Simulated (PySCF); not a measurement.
CH₆ClFSi₂

The calculation's input:

```
{"job": {"kind": "nmr", "xc": "PBE0", "basis": "pcSseg-1"}, "charge": 0, "multiplicity": 1}
C     -1.680544     0.459299     0.110165
Si    -0.322217    -0.838780    -0.170447
Si     1.784820     0.075568     0.086746
F      2.545230    -0.027899    -1.337648
Cl     1.797129     2.050785     0.514801
H     -1.604995     1.274419    -0.604911
H     -2.671049     0.024568     0.010405
H     -1.611279     0.892522     1.104775
H     -0.499120    -1.928441     0.802370
H     -0.494729    -1.425885    -1.507198
H      2.762179    -0.553485     0.964980
```

Launched as:

```sh
OMP_NUM_THREADS=1 python probes_run.py task.json out
```

Geometry: GFN2-xTB.

Method: PBE0/pcSseg-1, SCF density, gas phase, non-relativistic in PySCF 2.14.0.

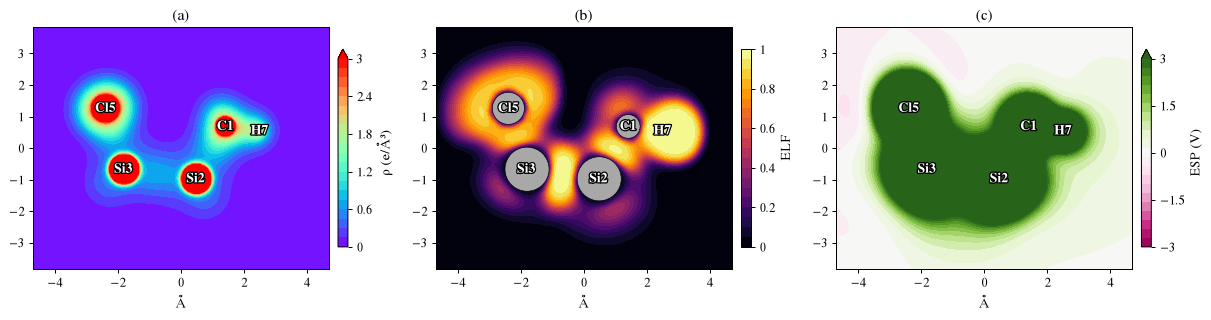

Figure 1. (a) electron density; (b) electron localisation function; (c) electrostatic potential on the plane of atoms C1, Si2 and Si3. Grey discs cover the atomic cores in the ELF map.

Question: What does the map show?

Answer:
- The section cuts through C, Si, Cl and H sites.
- C–Si (1.90 Å): ρ is about 0.9 e/Å³ halfway; the ELF peaks at about 0.95 between the atoms; a shared electron pair.
- Si–Cl (2.02 Å): the density is about 0.96 e/Å³ at the midpoint; the ELF peaks at about 0.90 between the atoms, as expected for a polar covalent bond.
- Si–Si (2.31 Å): ρ is about 0.7 e/Å³ halfway; the ELF peaks at about 1 between the atoms; localised, covalent bonding.
- C–H (1.09 Å): ρ is about 2 e/Å³ halfway; the ELF climbs to about 1 towards the hydrogen, as it does in any bond to H (an ordinary covalent bond to hydrogen).
- The ELF also peaks beside Cl5, away from the bonds: lone-pair regions.
- In this plane, outside the dense part of the molecule, the potential is most negative (−0.5 V) near Cl5.

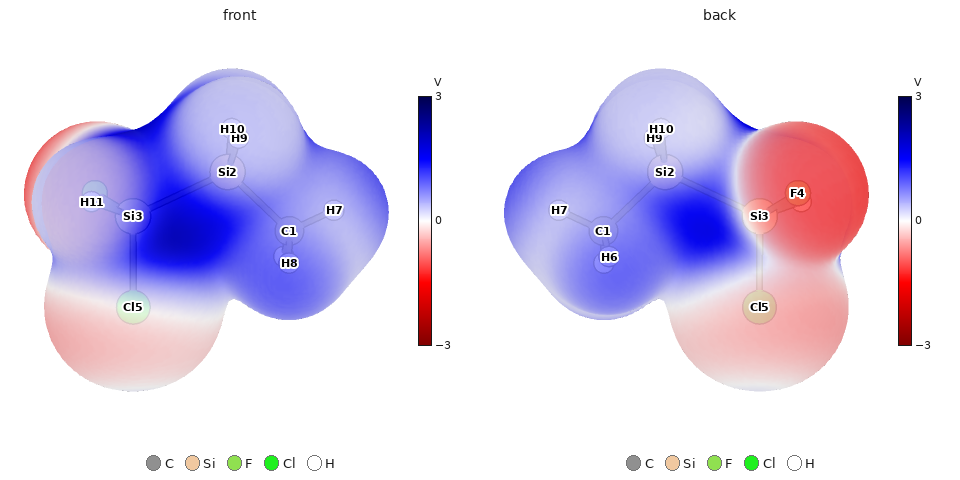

Figure 2. The electrostatic potential painted on the density surface at 0.002 e/bohr³, seen from the front and from behind; the colour scale runs from red (negative) to blue (positive).

Question: Describe the electrostatic potential map.

Answer: The most negative region (about −1.1 V) lies over F4, the most positive (about +1.9 V) over Si3.

Question: What dipole moment does the calculation give?

Answer: Its dipole moment is 2.39 D.

Run time: the PBE0/pcSseg-1 NMR shielding run behind this (11 atoms in its input) took 14 s on one thread of Arm Neoverse V2, with a peak memory of 0.67 GiB. The host was shared with other jobs, which can slow a run.
